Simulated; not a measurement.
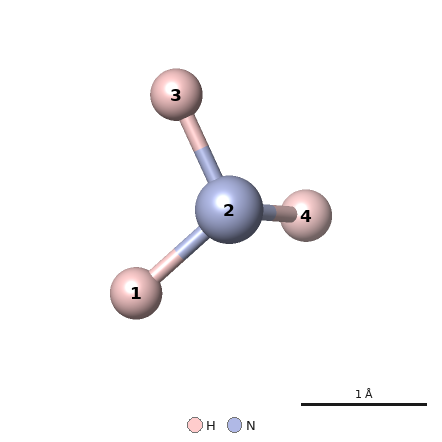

Computed geometry: PBE0-D4/def2-TZVP optimisation.

Give the bond lengths.

```csv
bond,length (Å)
H1–N2,1.013
N2–H3,1.013
N2–H4,1.013
```

Cost: a run of the PBE0-D4/def2-TZVP relaxation behind this (4 atoms in its input) took 0.95 s of wall time on 4 threads of Arm Neoverse V2. The host was shared, so the time is rough. The program was a development build.
